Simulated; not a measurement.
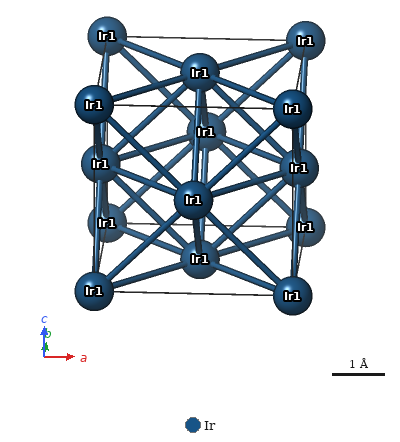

**Figure 1.** The input geometry (ball-and-stick view of the cell 4 times as large as that of the calculation, set on its symmetry axes, seen at an oblique angle; atoms are numbered from 1 in the order of the input). An atom can appear more than once, as a periodic image.

## Geometry relaxation of Ir

Ir (Fm-3m, 1 atom in the cell), computed with DFT, PBE, PAW with the program's default frozen-core files, scalar-relativistic, no spin polarisation.

The structure was built on a prototype by a generator; it need not be a known phase. It belongs to a series of runs on one base structure; here: bulk cell relaxed. Figures and captions count atoms from 1; the log counts them from 0 in places.

**The program's output**
```
Engine: dft, aarch64-unknown-linux-gnu
Pseudopotentials: kind: paw
Pseudopotential: Ir, paw, valence charge 17, recommended cutoff 420 eV (normal), Ir.paw
Functional definition: PBE
  parameter kappa = 0.804
  parameter beta = 0.06672455060314922
  exchange = pbe_x(kappa = kappa, mu = beta*pi^2/3)
  correlation = pbe_c(beta = beta)
Crystal: 1 atoms, lattice volume = 14.507 Å³
Basis set: ecut = 420 eV, 283 PW (Γ), exchange–correlation on 40×40×40 points (8 copies of the dense FFT grid, shifted against one another)
Bands: 13, of which v1, the nominal top of the filled ones, is band 9 counted from 1 (8 counted from 0)
Symmetry: 48 space group operations
Space group: Fm-3m (ITA 225), of the structure as read, at distance tolerance 2.4e-5 Å
k-points: 220 of 6859
Non-local potential: Ir, projectors of the file, l = 0: 3, l = 1: 2, l = 2: 2, l = 3: 1
PAW form: soft (Blöchl's): semilocal exchange-correlation on the pseudo side does not see the compensation charge
PAW one-centre angular grid: Ir, 590 points (default); XC on 64 Gauss nodes
Initial density: superposition of atomic densities (neutral atoms: chi_scale 0, normalization atom), corrected by the library's trained network
Initial wavefunctions: pseudopotential atomic-orbital guess
Functional: x = pbe(κ = 0.804, μ = 0.2195149727645171), c = pbe(β = 0.06672455060314922)
SCF iter   1: F=—  HF=-11935.320974 eV  |F-HF|=—  |Δ(HF+E_count)|=         —  Δρ=3.90e-3  dr2=2.92e-4  ethr=1.77e-3  ⟨swp⟩=5.0  Hψ=14313  notcnv=0
preconditioner: auto → none  [metal: Δε(μ)=0.012 eV  Ē_g=13.933 eV  σ=0.100 eV  W_gap=0.03  n_scr=0 (ndim 8)  ℏωp=29.2 eV  f_vac=0.000  D(μ)=1.13/eV (n_scr^D=14)]
SCF iter   2: F=—  HF=-11935.321685 eV  |F-HF|=—  |Δ(HF+E_count)|=   7.12e-4  Δρ=2.02e-3  dr2=8.10e-5  ethr=1.71e-6  ⟨swp⟩=2.5  Hψ=6052  notcnv=0
SCF iter   3: F=—  HF=-11935.321999 eV  |F-HF|=—  |Δ(HF+E_count)|=   3.13e-4  Δρ=4.57e-4  dr2=2.62e-5  ethr=4.76e-7  ⟨swp⟩=2.0  Hψ=3910  notcnv=0
SCF iter   4: F=—  HF=-11935.321992 eV  |F-HF|=—  |Δ(HF+E_count)|=   6.21e-6  Δρ=8.68e-5  dr2=8.60e-7  ethr=1.54e-7  ⟨swp⟩=2.3  Hψ=4032  notcnv=0
iter 5 did not close the SCF: its close was put off for the readings that it lacked (scf_convergence_deferred on its scf_iter line)
SCF iter   5: F=-11935.321992 eV  HF=-11935.321992 eV  |F-HF|=4.06e-8  |Δ(HF+E_count)|=   2.54e-7  Δρ=3.35e-5  dr2=9.66e-8  ethr=5.06e-9  ⟨swp⟩=1.9  Hψ=3722  notcnv=0
SCF iter   6: F=-11935.321992 eV  HF=-11935.321992 eV  |F-HF|=1.04e-9  |Δ(HF+E_count)|=   1.66e-8  Δρ=3.31e-6  dr2=1.40e-9  ethr=5.68e-10  ⟨swp⟩=2.4  Hψ=9431  notcnv=0
SCF 1 converged in 6 iterations: F = -11935.321992 eV  dr2 = 1.40e-9
  greatest PAW one-centre occupation: 1.000 electrons in one spin orbital (limit 2), on the Ir atom at site 0 (counted from 0), in its partial waves of l = 0
relax step   1: F+E_penalty+E_count = -11935.32199205 eV  Δ(F+E_penalty+E_count) = +0.000e0 eV  max|allowed force component| = 0.000e0 eV/Å  Δτ_max = 0.0000 Å  P = +0.176 GPa  Ω = 14.507 Å³  (6 SCF iters, dr2 threshold 1.00e-7 eV, accepted)
Crystal: 1 atoms, lattice volume = 14.528 Å³
Initial density: handed on by an earlier stage of this run
Initial wavefunctions: those handed on with the density
iter 1 solved again at ethr=1.78e-9 eV; its pass at ethr=3.10e-3 eV (dr2=3.02e-7 eV) is discarded
SCF iter   1: F=—  HF=-11935.321972 eV  |F-HF|=—  |Δ(HF+E_count)|=         —  Δρ=6.48e-5  dr2=3.76e-7  ethr=1.78e-9  ⟨swp⟩=2.3  Hψ=18596  notcnv=0
preconditioner: auto → none  [metal: Δε(μ)=0.011 eV  Ē_g=13.916 eV  σ=0.100 eV  W_gap=0.03  n_scr=0 (ndim 8)  ℏωp=29.2 eV  f_vac=0.000  D(μ)=1.13/eV (n_scr^D=14)]
SCF iter   2: F=-11935.321971 eV  HF=-11935.321971 eV  |F-HF|=1.78e-8  |Δ(HF+E_count)|=   4.01e-7  Δρ=2.75e-5  dr2=2.90e-8  ethr=4.54e-10  ⟨swp⟩=2.3  Hψ=9743  notcnv=0
SCF 2 converged in 2 iterations: F = -11935.321971 eV  dr2 = 2.90e-8
relax step   2: F+E_penalty+E_count = -11935.32197137 eV  Δ(F+E_penalty+E_count) = +2.067e-5 eV  max|allowed force component| = 0.000e0 eV/Å  Δτ_max = 0.0000 Å  P = -0.327 GPa  Ω = 14.528 Å³  energy of the carried Pulay correction = -1.069e-5 eV  (2 SCF iters, dr2 threshold 7.72e-8 eV, rejected (line search))
Crystal: 1 atoms, lattice volume = 14.514 Å³
iter 1 solved again at ethr=7.39e-10 eV; its pass at ethr=3.10e-3 eV (dr2=1.26e-7 eV) is discarded
SCF iter   1: F=—  HF=-11935.321993 eV  |F-HF|=—  |Δ(HF+E_count)|=         —  Δρ=3.42e-5  dr2=1.68e-7  ethr=7.39e-10  ⟨swp⟩=2.4  Hψ=18727  notcnv=0
preconditioner: auto → none  [metal: Δε(μ)=0.011 eV  Ē_g=13.927 eV  σ=0.100 eV  W_gap=0.03  n_scr=0 (ndim 8)  ℏωp=29.2 eV  f_vac=0.000  D(μ)=1.13/eV (n_scr^D=14)]
SCF iter   2: F=—  HF=-11935.321992 eV  |F-HF|=—  |Δ(HF+E_count)|=   4.11e-7  Δρ=5.72e-6  dr2=2.16e-9  ethr=7.39e-10  ⟨swp⟩=2.2  Hψ=4395  notcnv=0
SCF iter   3: F=—  HF=-11935.321992 eV  |F-HF|=—  |Δ(HF+E_count)|=  4.42e-10  Δρ=2.35e-6  dr2=2.23e-10  ethr=1.27e-11  ⟨swp⟩=2.7  Hψ=4447  notcnv=0
SCF iter   4: F=-11935.321992 eV  HF=-11935.321992 eV  |F-HF|=1.82e-12  |Δ(HF+E_count)|=  8.00e-11  Δρ=1.31e-7  dr2=5.70e-13  ethr=1.00e-12  ⟨swp⟩=3.9  Hψ=12087  notcnv=0
SCF 3 converged in 4 iterations: F = -11935.321992 eV  dr2 = 5.70e-13
relax step   3: F+E_penalty+E_count = -11935.32199235 eV  Δ(F+E_penalty+E_count) = -3.067e-7 eV  max|allowed force component| = 0.000e0 eV/Å  Δτ_max = 0.0000 Å  P = -0.000 GPa  Ω = 14.514 Å³  energy of the carried Pulay correction = -3.738e-6 eV  (4 SCF iters, accepted)
Initial wavefunctions: pseudopotential atomic-orbital guess (no wavefunctions were taken with the density)
iter 1 solved again at ethr=3.99e-8 eV; its pass at ethr=3.10e-3 eV (dr2=6.79e-6 eV) is discarded
SCF iter   1: F=—  HF=-11935.321994 eV  |F-HF|=—  |Δ(HF+E_count)|=         —  Δρ=7.80e-7  dr2=2.53e-11  ethr=3.99e-8  ⟨swp⟩=3.0  Hψ=21868  notcnv=0
eigensolver tolerance schedule: the retry pair's looser diagonalisation over-reported the residual by 268330.26 of it (diagonalisation noise at an unbounded share of the residual, at the tolerance the schedule requests for it); recorded, not acted on — ethr = c·dr2/N_el stays at c = 1.0e-1
SCF iter   2: F=—  HF=-11935.321994 eV  |F-HF|=—  |Δ(HF+E_count)|=   8.14e-7  Δρ=3.83e-7  dr2=8.26e-12  ethr=1.00e-12  ⟨swp⟩=3.9  Hψ=14449  notcnv=0
SCF iter   3: F=-11935.321994 eV  HF=-11935.321994 eV  |F-HF|=3.64e-12  |Δ(HF+E_count)|=  1.82e-12  Δρ=2.11e-7  dr2=1.16e-12  ethr=1.00e-12  ⟨swp⟩=3.1  Hψ=10243  notcnv=0
SCF 4 converged in 3 iterations: F = -11935.321994 eV  dr2 = 1.16e-12
relax step   4: F+E_penalty+E_count = -11935.32199350 eV  Δ(F+E_penalty+E_count) = -1.149e-6 eV  max|allowed force component| = 0.000e0 eV/Å  Δτ_max = 0.0000 Å  P = -0.000 GPa  Ω = 14.514 Å³  stress off target by 1.33e-4 GPa  SCF on the basis re-selected at this cell (its energy is not comparable with the rows above)  (3 SCF iters)
```

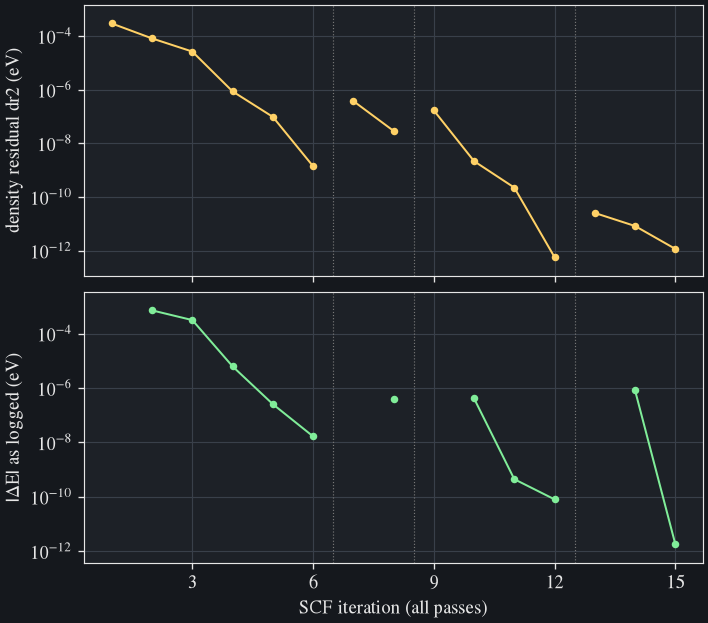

**Figure 2.** Convergence of the self-consistent field: density residual dr2 and size of the energy change against the SCF iteration. The dotted lines part the SCF passes of the relaxation: geometry steps, rejected trials and re-solves on a re-selected basis. The passes take 6, 2, 4 and 3 iterations.

```
basis re-selected at this cell: Δ(F+E_penalty+E_count) = -1.149e-6 eV, ΔP = +0.000 GPa vs the last step (what re-selecting the basis moved, of the pressure what is left beyond the Pulay correction that the steps carried, after the strain that the cell walked since its last selection, with what the two solves' SCF thresholds leave and, on support functions, any second-order correction that the steps lacked; it is no measure of the basis error at this ecutwfc). This SCF's stress stands 1.33e-4 GPa from its target on what of the cell is left free (relax.cell.stress_tol is 5.00e-2 GPa) and its largest allowed force component is 0.00e0 eV/Å (relax.f_tol is 5.00e-3 eV/Å): within both
SCF converged after 3 iterations
Free energy (F): -11935.321994 eV
Harris-Foulkes:  -11935.321994 eV  (|F-HF|=3.64e-12)
Internal energy: -11935.286106 eV  (E = F + TS)
E sigma→0 (E₀):  -11935.304050 eV
Entropy (-TS):   -0.035887 eV (-35.887 meV/atom)
Fermi energy:    24.988999 eV
--- Per-component energies (eV) ---
  E_band       = -94.311111
  E_kinetic    = 622.424216
  E_local      = -1093.134148  (includes V_loc(G=0)·N_el)
  E_nonlocal   = 72.541459
  E_hartree    = 417.762575
  E_xc         = -267.820173
  E_vxc        = -299.899459  (∫ρ·V_xc dr)
  E_paw        = -9223.330707  (= ΣΔE_a)
  E_vpaw       = -231.768362  (= ΣTr[D̂ρ^β])
  E_aug_tail   = 0.000054  (compensation charges beyond the density's cutoff)
  E_ewald      = -2463.729382
  E_smearing   = -0.035887  (= −TS)
  E_closure    = 0.000000  (closes the sum)
  Σ components = -11935.321994   (vs F -11935.321994, Δ=0.00e0)
--- Forces (eV/Å), atoms counted from 1 ---
  atom   1  Ir    -0.00000000    -0.00000000     0.00000000
  max |Σ_I F_I| component: 2.96e-31 eV/Å
--- Stress (GPa, compression-positive) ---
       -0.000133      -0.000000      -0.000000
       -0.000000      -0.000133      -0.000000
       -0.000000      -0.000000      -0.000133
  P = ⅓ Tr σ = -0.0001 GPa (-0.001 kbar)
--- Relaxed structure (3 steps of the walk, 2 accepted, 1 SCFs on fresh bases) ---
  F+E_penalty+E_count = -11935.32199350 eV   max|allowed force component| = 0.000e0 eV/Å   (the final SCF, on the basis selected at the relaxed cell)
  cell:  # Å, volume = 14.5144 Å³
    - [2.3884556404198075e-35, 1.9360783290666352, 1.9360783290666352]
    - [1.9360783290666352, 4.936141656867602e-35, 1.9360783290666352]
    - [1.9360783290666352, 1.9360783290666352, -2.5476860164477947e-35]
  atoms:
    - { symbol: Ir, position: [0.0, 0.0, 0.0] }
```

**Trajectory as extended XYZ (Å, eV, eV/Å), 4 frames, from step=1 to step=4**
```
1
Lattice="0.0000 1.9358 1.9358 1.9358 0.0000 1.9358 1.9358 1.9358 0.0000" Properties=species:S:1:pos:R:3:forces:R:3 step=1 energy=-11935.32199 pressure_GPa=0.18
Ir    0.0000    0.0000    0.0000    0.0000   0.0000   0.0000
1
Lattice="0.0000 1.9367 1.9367 1.9367 0.0000 1.9367 1.9367 1.9367 0.0000" Properties=species:S:1:pos:R:3:forces:R:3 step=2 energy=-11935.32197 pressure_GPa=-0.33 accepted=F
Ir    0.0000    0.0000    0.0000    0.0000   0.0000   0.0000
1
Lattice="0.0000 1.9361 1.9361 1.9361 0.0000 1.9361 1.9361 1.9361 0.0000" Properties=species:S:1:pos:R:3:forces:R:3 step=3 energy=-11935.32199 pressure_GPa=-0.00
Ir    0.0000    0.0000    0.0000    0.0000   0.0000   0.0000
1
Lattice="0.0000 1.9361 1.9361 1.9361 0.0000 1.9361 1.9361 1.9361 0.0000" Properties=species:S:1:pos:R:3:forces:R:3 step=4 energy=-11935.32199 pressure_GPa=-0.00
Ir    0.0000    0.0000    0.0000    0.0000   0.0000   0.0000
```

The run was set up as follows.

**Input file**
```yaml
crystal:
  lattice:
    - [0.0, 1.93574972, 1.93574972]
    - [1.93574972, 0.0, 1.93574972]
    - [1.93574972, 1.93574972, 0.0]
  atoms:
    - { symbol: Ir, position: [0.0, 0.0, 0.0] }
kpoints:
  mp_grid: { grid: [19, 19, 19] }
scf:
  occupations: { method: fermi_dirac, width: 0.1 }
hamiltonian:
  xc: pbe
  pseudopotentials: { kind: paw }
output:
  forces: true
  stress: true
relax:
  f_tol: 0.005
  max_steps: 40
  cell: {}
```

Launch command:
```bash
dft run input.yaml --threads 1 --pin off --max-ram 3584MiB --backend cpu --events-out ev --progress --plain --runs-dir out
```

**Results in brief**

```json
{"quantity": "outcome", "value": "converged"}
{"quantity": "space group (tolerance 0.01 Å)", "value": "Fm-3m (225)"}
{"quantity": "electrons treated", "value": "17"}
{"quantity": "free energy", "value": "−11935.3220 eV"}
{"quantity": "Fermi energy", "value": "24.989 eV"}
{"quantity": "pressure", "value": "0.00 GPa"}
{"quantity": "final volume", "value": "14.51 Å³"}
{"quantity": "largest force (length of the vector) at the end", "value": "under 0.001 eV/Å"}
{"quantity": "final cell", "value": "a = 2.738 Å, b = 2.738 Å, c = 2.738 Å, α = 60.00°, β = 60.00°, γ = 60.00°"}
{"quantity": "hardware", "value": "1 thread of Arm Neoverse V2, 24 GiB of memory available, shared host"}
{"quantity": "wall time", "value": "6 s"}
{"quantity": "peak memory", "value": "0.31 GiB"}
```

**Remarks**

Spin–orbit coupling is left out, which matters for Ir.
